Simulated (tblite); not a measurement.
**Run report: CH$_{8}$NO$_{2}$Si$_{2}$, geometry relaxation**

- system: CH$_{8}$NO$_{2}$Si$_{2}$, multiplicity 2
- method: GFN2-xTB geometry optimisation, gas phase (tblite 0.8.0)

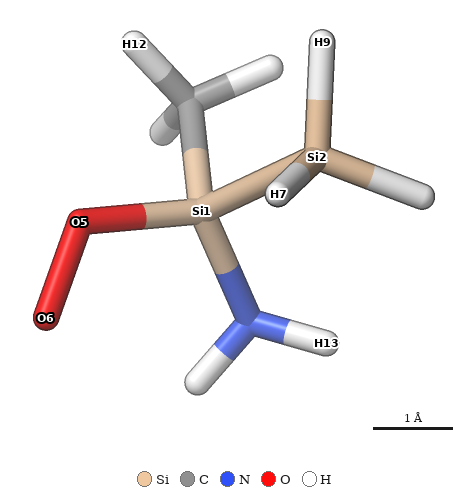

Fig. 1: The input geometry (stick view, seen at a tilt; atoms are numbered from 1 in the order of the input).

Input file
```
{"job": {"kind": "relax", "xc": "GFN2-xTB", "basis": "xTB"}, "charge": 0, "multiplicity": 2}
Si    -0.347192    -0.035752     0.186406
Si     1.820664    -0.546166     0.379720
C     -0.439909     1.694287    -0.569386
N     -1.121584    -1.132419    -0.936388
O     -1.045735     0.104533     1.737939
O     -1.907716    -0.822747     2.017055
H      1.958087    -1.283962     1.636839
H      2.282650    -1.333815    -0.756101
H      2.640635     0.655341     0.466296
H      0.404019     1.760214    -1.305594
H     -1.400677     1.867745    -1.083475
H     -0.289791     2.420115     0.262081
H     -0.498212    -1.793560    -1.420927
H     -2.032441    -1.509495    -0.630086
```

The first line tells a small driver script what to run in tblite; the rest is the geometry in Å.

Machine: 1 CPU thread, shared host.

Run as:
```bash
OMP_NUM_THREADS=1 python <driver script> task.json out
```

What the program printed
```
step      E/eV     max force
  0    -560.65812    2.719
  1    -560.86544    1.041
  2    -560.93297    0.660
  3    -560.95496    0.445
  4    -560.97488    0.469
  5    -560.99542    0.439
  6    -561.01915    0.442
  7    -561.03553    0.287
  8    -561.04589    0.313
  9    -561.05249    0.283
 10    -561.05763    0.226
 11    -561.06383    0.249
 12    -561.06972    0.226
 13    -561.07409    0.245
 14    -561.07765    0.214
 15    -561.08131    0.218
 16    -561.08467    0.284
 17    -561.08765    0.231
 18    -561.08991    0.119
 19    -561.09181    0.137
 20    -561.09392    0.135
 21    -561.09584    0.174
 22    -561.09736    0.145
 23    -561.09883    0.105
 24    -561.10062    0.148
 25    -561.10325    0.188
 26    -561.10745    0.224
 27    -561.11266    0.231
 28    -561.11704    0.154
 29    -561.11924    0.129
 30    -561.12079    0.126
 31    -561.12293    0.144
 32    -561.12520    0.131
 33    -561.12749    0.066
 34    -561.12813    0.064
 35    -561.12922    0.073
 36    -561.13009    0.071
 37    -561.13094    0.061
 38    -561.13142    0.050
 39    -561.13177    0.056
 40    -561.13207    0.048
 41    -561.13244    0.048
 42    -561.13273    0.039
 43    -561.13298    0.039
 44    -561.13329    0.045
 45    -561.13373    0.047
 46    -561.13416    0.055
 47    -561.13443    0.040
 48    -561.13456    0.026
 49    -561.13468    0.034
 50    -561.13488    0.055
 51    -561.13521    0.067
 52    -561.13560    0.053
 53    -561.13586    0.034
 54    -561.13600    0.027
 55    -561.13610    0.030
 56    -561.13621    0.031
 57    -561.13629    0.019
 58    -561.13634    0.020
 59    -561.13639    0.020
 60    -561.13646    0.025
 61    -561.13656    0.028
 62    -561.13663    0.017
 63    -561.13666    0.009
 64    -561.13667    0.008
 65    -561.13668    0.012
 66    -561.13671    0.016
 67    -561.13677    0.020
 68    -561.13686    0.019
 69    -561.13696    0.020
 70    -561.13702    0.016
 71    -561.13706    0.018
 72    -561.13711    0.017
 73    -561.13717    0.016
 74    -561.13722    0.013
 75    -561.13725    0.014
 76    -561.13727    0.014
 77    -561.13731    0.013
 78    -561.13735    0.013
 79    -561.13738    0.010
 80    -561.13740    0.011
 81    -561.13741    0.012
 82    -561.13744    0.013
 83    -561.13749    0.015
 84    -561.13755    0.017
 85    -561.13760    0.016
 86    -561.13763    0.012
 87    -561.13765    0.011
 88    -561.13768    0.012
 89    -561.13772    0.018
 90    -561.13777    0.020
 91    -561.13782    0.020
 92    -561.13786    0.020
 93    -561.13793    0.024
 94    -561.13803    0.026
 95    -561.13813    0.020
 96    -561.13822    0.021
 97    -561.13830    0.018
 98    -561.13835    0.019
 99    -561.13841    0.023
100    -561.13847    0.021
101    -561.13862    0.029
102    -561.13871    0.026
103    -561.13885    0.016
104    -561.13889    0.010
105    -561.13890    0.010
106    -561.13891    0.009
107    -561.13892    0.008
108    -561.13895    0.014
109    -561.13898    0.012
110    -561.13900    0.009
111    -561.13901    0.009
112    -561.13902    0.011
113    -561.13905    0.014
114    -561.13908    0.019
115    -561.13913    0.022
116    -561.13917    0.023
117    -561.13923    0.025
118    -561.13930    0.030
119    -561.13939    0.036
120    -561.13948    0.041
121    -561.13957    0.033
122    -561.13963    0.017
123    -561.13966    0.016
124    -561.13968    0.013
125    -561.13970    0.010
126    -561.13971    0.009
127    -561.13972    0.012
128    -561.13973    0.011
129    -561.13975    0.010
130    -561.13976    0.008
131    -561.13977    0.009
132    -561.13978    0.011
133    -561.13980    0.010
134    -561.13982    0.016
135    -561.13985    0.022
136    -561.13990    0.026
137    -561.13996    0.025
138    -561.14001    0.016
139    -561.14005    0.011
140    -561.14007    0.012
141    -561.14009    0.018
142    -561.14012    0.027
143    -561.14015    0.018
144    -561.14020    0.009
145    -561.14021    0.009
146    -561.14023    0.009
147    -561.14025    0.010
148    -561.14027    0.012
149    -561.14030    0.012
150    -561.14033    0.011
151    -561.14035    0.011
152    -561.14037    0.013
153    -561.14039    0.014
154    -561.14042    0.014
155    -561.14044    0.011
156    -561.14046    0.009
157    -561.14048    0.009
158    -561.14049    0.009
159    -561.14051    0.011
160    -561.14053    0.015
161    -561.14056    0.015
162    -561.14059    0.013
163    -561.14063    0.017
164    -561.14066    0.019
165    -561.14071    0.022
166    -561.14077    0.023
167    -561.14083    0.017
168    -561.14089    0.016
169    -561.14094    0.020
170    -561.14100    0.027
171    -561.14109    0.022
172    -561.14120    0.021
173    -561.14124    0.020
174    -561.14127    0.015
175    -561.14129    0.012
176    -561.14132    0.009
177    -561.14133    0.011
178    -561.14135    0.013
179    -561.14136    0.011
180    -561.14136    0.006
```

Trajectory as extended XYZ (Å, eV, eV/Å), 16 of the 27 frames kept, from step=0 to step=180
```
14
Properties=species:S:1:pos:R:3:forces:R:3 step=0 energy=-560.65812
Si   -0.3472   -0.0358    0.1864   -1.7340  -0.0070  -0.0710
Si    1.8207   -0.5462    0.3797    1.0570  -0.3440   0.6880
C    -0.4399    1.6943   -0.5694    0.4590   0.5050  -0.1200
N    -1.1216   -1.1324   -0.9364    0.1350  -0.0140   0.6260
O    -1.0457    0.1045    1.7379    1.6870   1.2180  -1.7500
O    -1.9077   -0.8227    2.0171   -1.5320  -1.6130   0.7460
H     1.9581   -1.2840    1.6368    0.2530  -0.1280  -0.0670
H     2.2827   -1.3338   -0.7561    0.0630  -0.1000  -0.0910
H     2.6406    0.6553    0.4663    0.0890   0.0970  -0.0580
H     0.4040    1.7602   -1.3056   -0.9350   0.2910   0.6700
H    -1.4007    1.8677   -1.0835    0.6480   0.0790   0.3430
H    -0.2898    2.4201    0.2621   -0.1570  -0.2790  -0.9570
H    -0.4982   -1.7936   -1.4209   -0.9510   0.2990   0.4320
H    -2.0324   -1.5095   -0.6301    0.9200  -0.0050  -0.3910
14
Properties=species:S:1:pos:R:3:forces:R:3 step=14 energy=-561.07765
Si   -0.4010   -0.0144    0.1197    0.1810  -0.0960   0.0620
Si    1.8574   -0.5780    0.4823    0.0610  -0.0330   0.0130
C    -0.4280    1.7509   -0.5838   -0.0240   0.0630  -0.0580
N    -1.1490   -1.1648   -0.9167   -0.0270   0.0640   0.0330
O    -1.1365    0.0991    1.5723    0.0100   0.0850  -0.0630
O    -1.8847   -0.8988    2.0873    0.0420  -0.0380  -0.0470
H     2.1399   -1.3795    1.6738   -0.0450   0.0550  -0.0240
H     2.3016   -1.3493   -0.6881   -0.0350  -0.0210   0.0050
H     2.6693    0.6445    0.4868   -0.0580  -0.0150   0.0600
H     0.3559    1.8844   -1.3208    0.0160  -0.0370  -0.0180
H    -1.3775    1.9407   -1.0691   -0.0720   0.0500  -0.0360
H    -0.2912    2.5005    0.1879   -0.0040  -0.0520   0.0590
H    -0.6284   -1.8181   -1.4793   -0.0930   0.0650   0.0090
H    -2.0049   -1.5730   -0.5680    0.0500  -0.0910   0.0040
14
Properties=species:S:1:pos:R:3:forces:R:3 step=21 energy=-561.09584
Si   -0.3815   -0.0090    0.0993    0.0640  -0.0320  -0.0230
Si    1.8755   -0.5968    0.4980   -0.1690   0.0420   0.0010
C    -0.4380    1.7572   -0.6017    0.0280   0.0200  -0.0080
N    -1.1701   -1.1586   -0.9058   -0.0200  -0.0100  -0.0050
O    -1.1590    0.1369    1.5273    0.0710  -0.0070   0.0240
O    -1.8223   -0.9159    2.0495   -0.0270  -0.0450   0.0150
H     2.1657   -1.3826    1.6923   -0.0580  -0.0200   0.0410
H     2.2966   -1.3748   -0.6721    0.0340  -0.0180  -0.0310
H     2.6545    0.6406    0.5366    0.0380   0.0390  -0.0030
H     0.3454    1.8995   -1.3375   -0.0050   0.0320  -0.0110
H    -1.3916    1.9698   -1.0738    0.0090  -0.0330   0.0070
H    -0.2941    2.4742    0.1999    0.0180   0.0280  -0.0250
H    -0.6810   -1.7825   -1.5241   -0.0050   0.0340  -0.0440
H    -1.9774   -1.6135   -0.5034    0.0220  -0.0310   0.0620
14
Properties=species:S:1:pos:R:3:forces:R:3 step=35 energy=-561.12922
Si   -0.3687    0.0136    0.0451   -0.0010   0.0170  -0.0390
Si    1.8522   -0.5952    0.5283    0.0350   0.0000  -0.0250
C    -0.4302    1.7849   -0.6468   -0.0180  -0.0450   0.0200
N    -1.2271   -1.1546   -0.8734    0.0150   0.0240   0.0310
O    -1.0532    0.0979    1.5278   -0.0300  -0.0380  -0.0130
O    -1.7265   -0.9871    1.9778    0.0230   0.0000   0.0180
H     2.0079   -1.3860    1.7465   -0.0030   0.0100  -0.0130
H     2.3363   -1.3882   -0.6126    0.0070   0.0160   0.0330
H     2.6573    0.6281    0.6097    0.0120  -0.0260   0.0130
H     0.3293    1.9510   -1.4042   -0.0380  -0.0490   0.0250
H    -1.4033    1.9857   -1.0837    0.0330   0.0270  -0.0020
H    -0.2670    2.4920    0.1612   -0.0130   0.0070  -0.0500
H    -0.8782   -1.6362   -1.6832    0.0380   0.0560  -0.0270
H    -1.8059   -1.7615   -0.3083   -0.0610   0.0000   0.0300
14
Properties=species:S:1:pos:R:3:forces:R:3 step=49 energy=-561.13468
Si   -0.3745    0.0184    0.0627   -0.0040   0.0130   0.0030
Si    1.8569   -0.5882    0.5293    0.0120  -0.0140   0.0290
C    -0.4376    1.7762   -0.6551   -0.0030   0.0060  -0.0030
N    -1.2349   -1.1401   -0.8616    0.0040   0.0100  -0.0120
O    -1.0625    0.0854    1.5453    0.0270  -0.0070  -0.0120
O    -1.6931   -1.0244    1.9957    0.0050   0.0010   0.0150
H     1.9868   -1.3818    1.7483    0.0020  -0.0050  -0.0020
H     2.3607   -1.3833   -0.6002   -0.0210   0.0150   0.0040
H     2.6857    0.6172    0.6335   -0.0180   0.0020  -0.0030
H     0.3176    1.9116   -1.4213    0.0020  -0.0230  -0.0090
H    -1.4073    1.9815   -1.0952   -0.0120  -0.0080   0.0010
H    -0.2613    2.5087    0.1254    0.0010   0.0010   0.0060
H    -0.8990   -1.5709   -1.7044    0.0000  -0.0030  -0.0140
H    -1.8148   -1.7659   -0.3182    0.0030   0.0120  -0.0030
14
Properties=species:S:1:pos:R:3:forces:R:3 step=63 energy=-561.13666
Si   -0.3746    0.0211    0.0683    0.0010   0.0000  -0.0050
Si    1.8524   -0.5910    0.5517    0.0010  -0.0020   0.0010
C    -0.4414    1.7703   -0.6679   -0.0010   0.0000   0.0020
N    -1.2405   -1.1218   -0.8703   -0.0040  -0.0020   0.0000
O    -1.0380    0.0760    1.5608   -0.0030   0.0070  -0.0040
O    -1.6490   -1.0411    2.0218    0.0010   0.0020   0.0050
H     1.9877   -1.3970    1.7615   -0.0070  -0.0020  -0.0020
H     2.3473   -1.3732   -0.5898    0.0070   0.0040  -0.0020
H     2.6713    0.6200    0.6656   -0.0010  -0.0010   0.0000
H     0.3019    1.8850   -1.4492   -0.0030  -0.0030   0.0010
H    -1.4174    1.9715   -1.0963   -0.0020   0.0000   0.0060
H    -0.2484    2.5152    0.0966    0.0050  -0.0010  -0.0010
H    -0.9156   -1.5274   -1.7300    0.0010  -0.0010   0.0010
H    -1.8131   -1.7633   -0.3385    0.0050  -0.0010  -0.0020
14
Properties=species:S:1:pos:R:3:forces:R:3 step=70 energy=-561.13702
Si   -0.3770    0.0204    0.0633    0.0000   0.0020   0.0080
Si    1.8487   -0.5943    0.5539    0.0040   0.0030  -0.0010
C    -0.4434    1.7703   -0.6696    0.0020  -0.0070  -0.0120
N    -1.2461   -1.1219   -0.8742    0.0130   0.0050   0.0010
O    -1.0337    0.0838    1.5576   -0.0070  -0.0020   0.0050
O    -1.6291   -1.0337    2.0372   -0.0020   0.0000   0.0060
H     1.9720   -1.4076    1.7601   -0.0060  -0.0030  -0.0040
H     2.3620   -1.3661   -0.5869   -0.0040   0.0040  -0.0010
H     2.6610    0.6192    0.6833    0.0040   0.0010   0.0030
H     0.2884    1.8765   -1.4625    0.0080   0.0090  -0.0070
H    -1.4237    1.9774   -1.0852   -0.0050   0.0060   0.0130
H    -0.2322    2.5154    0.0901   -0.0030  -0.0140  -0.0070
H    -0.9208   -1.5173   -1.7384    0.0040  -0.0070  -0.0140
H    -1.8032   -1.7777   -0.3442   -0.0070   0.0030   0.0090
14
Properties=species:S:1:pos:R:3:forces:R:3 step=84 energy=-561.13755
Si   -0.3779    0.0183    0.0607   -0.0010   0.0060  -0.0100
Si    1.8461   -0.5920    0.5576    0.0100  -0.0050   0.0030
C    -0.4447    1.7672   -0.6745   -0.0070   0.0030   0.0000
N    -1.2371   -1.1299   -0.8786   -0.0090  -0.0060  -0.0040
O    -1.0378    0.0949    1.5518    0.0040   0.0120   0.0080
O    -1.6149   -1.0177    2.0623   -0.0100  -0.0110  -0.0020
H     1.9558   -1.4283    1.7495   -0.0010   0.0020  -0.0030
H     2.3660   -1.3451   -0.5926    0.0020   0.0050  -0.0030
H     2.6588    0.6185    0.7143   -0.0030  -0.0060   0.0030
H     0.2660    1.8681   -1.4876   -0.0070   0.0010   0.0120
H    -1.4344    1.9878   -1.0598    0.0000  -0.0040   0.0000
H    -0.2060    2.5074    0.0819    0.0100  -0.0040  -0.0140
H    -0.9120   -1.5227   -1.7446    0.0020   0.0020   0.0100
H    -1.8051   -1.7822   -0.3560    0.0090   0.0060   0.0000
14
Properties=species:S:1:pos:R:3:forces:R:3 step=98 energy=-561.13835
Si   -0.3769    0.0253    0.0598   -0.0050   0.0020   0.0100
Si    1.8447   -0.5931    0.5656   -0.0010   0.0020   0.0050
C    -0.4526    1.7671   -0.6894    0.0020   0.0070   0.0000
N    -1.2338   -1.1289   -0.8757    0.0130  -0.0020   0.0070
O    -1.0361    0.1056    1.5521   -0.0010  -0.0030  -0.0030
O    -1.6133   -1.0070    2.0638    0.0050   0.0060  -0.0110
H     1.9275   -1.4801    1.7229    0.0010  -0.0100  -0.0160
H     2.3811   -1.2882   -0.6135    0.0020  -0.0030   0.0100
H     2.6626    0.6006    0.7985   -0.0090   0.0100  -0.0030
H     0.2052    1.8421   -1.5485   -0.0040   0.0000   0.0140
H    -1.4600    2.0092   -1.0117    0.0080  -0.0100   0.0060
H    -0.1453    2.5080    0.0410    0.0030   0.0060  -0.0140
H    -0.8945   -1.5269   -1.7336   -0.0040  -0.0050  -0.0100
H    -1.7858   -1.7894   -0.3467   -0.0110   0.0010   0.0050
14
Properties=species:S:1:pos:R:3:forces:R:3 step=112 energy=-561.13902
Si   -0.3726    0.0328    0.0630    0.0010  -0.0080  -0.0060
Si    1.8437   -0.5943    0.5724    0.0070   0.0070   0.0010
C    -0.4550    1.7682   -0.7000    0.0000   0.0080  -0.0020
N    -1.2197   -1.1336   -0.8650   -0.0100  -0.0020  -0.0040
O    -1.0396    0.1163    1.5515    0.0010  -0.0010   0.0030
O    -1.6183   -1.0004    2.0530   -0.0030  -0.0010   0.0020
H     1.9154   -1.5375    1.6847    0.0000  -0.0030   0.0000
H     2.4025   -1.2366   -0.6258    0.0020   0.0030  -0.0020
H     2.6471    0.5947    0.8694    0.0010   0.0040   0.0030
H     0.1535    1.8187   -1.5960    0.0020  -0.0010   0.0040
H    -1.4749    2.0231   -0.9676    0.0010  -0.0010  -0.0040
H    -0.0936    2.5155   -0.0017    0.0030  -0.0050   0.0000
H    -0.8841   -1.5395   -1.7206    0.0010   0.0020   0.0010
H    -1.7817   -1.7830   -0.3328   -0.0060   0.0000   0.0050
14
Properties=species:S:1:pos:R:3:forces:R:3 step=119 energy=-561.13939
Si   -0.3707    0.0263    0.0596   -0.0150   0.0280   0.0020
Si    1.8482   -0.5884    0.5743   -0.0170  -0.0090   0.0030
C    -0.4494    1.7631   -0.7068   -0.0020  -0.0350   0.0080
N    -1.2292   -1.1379   -0.8604    0.0010   0.0130   0.0080
O    -1.0325    0.1118    1.5518    0.0040   0.0030  -0.0120
O    -1.6256   -0.9990    2.0492    0.0000   0.0010  -0.0020
H     1.9162   -1.5630    1.6603    0.0040  -0.0020  -0.0140
H     2.4283   -1.1831   -0.6382    0.0030  -0.0020   0.0040
H     2.6303    0.6002    0.9201    0.0130   0.0170   0.0050
H     0.1403    1.8018   -1.6150    0.0190  -0.0030  -0.0180
H    -1.4706    2.0301   -0.9554   -0.0140  -0.0030   0.0000
H    -0.0636    2.5091   -0.0212    0.0060   0.0000   0.0190
H    -0.8974   -1.5538   -1.7128   -0.0120  -0.0060   0.0130
H    -1.8018   -1.7729   -0.3210    0.0110  -0.0020  -0.0160
14
Properties=species:S:1:pos:R:3:forces:R:3 step=133 energy=-561.13980
Si   -0.3720    0.0222    0.0570   -0.0080   0.0020   0.0020
Si    1.8491   -0.5803    0.5742    0.0090   0.0000  -0.0010
C    -0.4432    1.7557   -0.7122    0.0040   0.0070  -0.0040
N    -1.2409   -1.1398   -0.8554    0.0050  -0.0030  -0.0010
O    -1.0321    0.1146    1.5493   -0.0010  -0.0030   0.0050
O    -1.6335   -0.9933    2.0438   -0.0030   0.0020   0.0050
H     1.9234   -1.5855    1.6312   -0.0010  -0.0030   0.0000
H     2.4486   -1.1387   -0.6463   -0.0040   0.0060   0.0000
H     2.6163    0.6076    0.9597   -0.0040  -0.0060  -0.0020
H     0.1402    1.7894   -1.6254   -0.0010  -0.0020  -0.0020
H    -1.4647    2.0326   -0.9505    0.0070  -0.0030  -0.0020
H    -0.0430    2.4964   -0.0282   -0.0060   0.0040   0.0010
H    -0.9117   -1.5673   -1.7030   -0.0030   0.0000   0.0000
H    -1.8136   -1.7694   -0.3098    0.0040   0.0000  -0.0010
14
Properties=species:S:1:pos:R:3:forces:R:3 step=147 energy=-561.14025
Si   -0.3785    0.0209    0.0649    0.0020   0.0040   0.0010
Si    1.8466   -0.5742    0.5730    0.0030  -0.0060   0.0010
C    -0.4353    1.7476   -0.7217    0.0010  -0.0030   0.0000
N    -1.2423   -1.1493   -0.8411   -0.0030   0.0000   0.0050
O    -1.0366    0.1247    1.5565   -0.0010   0.0030  -0.0020
O    -1.6554   -0.9699    2.0591    0.0040  -0.0010  -0.0020
H     1.9286   -1.6382    1.5712    0.0010   0.0050  -0.0050
H     2.4599   -1.0524   -0.6742    0.0000  -0.0020  -0.0010
H     2.5957    0.6000    1.0272    0.0010  -0.0020   0.0070
H     0.1455    1.7631   -1.6368    0.0050   0.0010  -0.0080
H    -1.4533    2.0356   -0.9604   -0.0070  -0.0070  -0.0020
H    -0.0238    2.4909   -0.0476   -0.0010   0.0070   0.0060
H    -0.9198   -1.5725   -1.6933    0.0030   0.0020   0.0000
H    -1.8085   -1.7819   -0.2927   -0.0080  -0.0010   0.0000
14
Properties=species:S:1:pos:R:3:forces:R:3 step=161 energy=-561.14056
Si   -0.3788    0.0208    0.0729    0.0070  -0.0030  -0.0130
Si    1.8496   -0.5717    0.5718   -0.0040  -0.0010   0.0040
C    -0.4313    1.7403   -0.7297    0.0040   0.0060   0.0030
N    -1.2476   -1.1486   -0.8290   -0.0040  -0.0040   0.0000
O    -1.0356    0.1309    1.5646    0.0040   0.0020  -0.0050
O    -1.6607   -0.9616    2.0645    0.0000  -0.0010   0.0030
H     1.9415   -1.6689    1.5322   -0.0040  -0.0040  -0.0030
H     2.4651   -1.0001   -0.6923    0.0050  -0.0010   0.0020
H     2.5898    0.5888    1.0732   -0.0010   0.0000  -0.0010
H     0.1700    1.7542   -1.6319   -0.0070  -0.0060  -0.0030
H    -1.4474    2.0145   -0.9929    0.0070   0.0050  -0.0010
H    -0.0406    2.4933   -0.0538   -0.0130   0.0050   0.0060
H    -0.9297   -1.5718   -1.6829   -0.0010   0.0010   0.0090
H    -1.8216   -1.7757   -0.2821    0.0050   0.0020  -0.0010
14
Properties=species:S:1:pos:R:3:forces:R:3 step=168 energy=-561.14089
Si   -0.3739    0.0233    0.0719   -0.0020  -0.0060  -0.0060
Si    1.8506   -0.5738    0.5705    0.0130  -0.0020   0.0090
C    -0.4324    1.7368   -0.7398   -0.0060   0.0090  -0.0060
N    -1.2512   -1.1477   -0.8191   -0.0040  -0.0090  -0.0020
O    -1.0211    0.1432    1.5669   -0.0090  -0.0010   0.0030
O    -1.6529   -0.9434    2.0711    0.0000  -0.0030   0.0090
H     1.9286   -1.7120    1.4840    0.0030   0.0010  -0.0070
H     2.4834   -0.9458   -0.7031    0.0040  -0.0010   0.0070
H     2.5793    0.5664    1.1318    0.0000  -0.0080  -0.0030
H     0.1768    1.7499   -1.6364    0.0120   0.0110   0.0030
H    -1.4478    1.9984   -1.0167   -0.0110   0.0080   0.0000
H    -0.0598    2.4968   -0.0620    0.0050   0.0120  -0.0070
H    -0.9350   -1.5772   -1.6705   -0.0060  -0.0070   0.0060
H    -1.8218   -1.7707   -0.2642    0.0020  -0.0030  -0.0050
14
Properties=species:S:1:pos:R:3:forces:R:3 step=180 energy=-561.14136
Si   -0.3725    0.0263    0.0668    0.0050  -0.0040   0.0000
Si    1.8519   -0.5785    0.5679    0.0010   0.0050  -0.0030
C    -0.4352    1.7369   -0.7538    0.0000   0.0040  -0.0020
N    -1.2556   -1.1552   -0.8054   -0.0020   0.0000  -0.0010
O    -1.0135    0.1641    1.5632   -0.0030   0.0010   0.0020
O    -1.6395   -0.9139    2.0912    0.0010  -0.0030   0.0000
H     1.9248   -1.7708    1.4103   -0.0040   0.0000   0.0010
H     2.5100   -0.8724   -0.7133   -0.0010   0.0010   0.0000
H     2.5647    0.5281    1.2096    0.0000  -0.0030  -0.0010
H     0.2008    1.7606   -1.6316    0.0020  -0.0020   0.0000
H    -1.4466    1.9811   -1.0607   -0.0010   0.0020   0.0000
H    -0.0955    2.5057   -0.0681    0.0000   0.0000   0.0000
H    -0.9463   -1.5979   -1.6525    0.0020  -0.0010   0.0020
H    -1.8246   -1.7696   -0.2394   -0.0010  -0.0020   0.0000
```

Key numbers

```json
{"quantity": "outcome", "value": "converged"}
{"quantity": "total energy", "value": "−561.1414 eV"}
{"quantity": "wall time", "value": "6.3 s"}
{"quantity": "peak memory", "value": "0.18 GiB"}
```

Hardware used: one thread of Arm Neoverse V1. The machine was shared with other jobs.
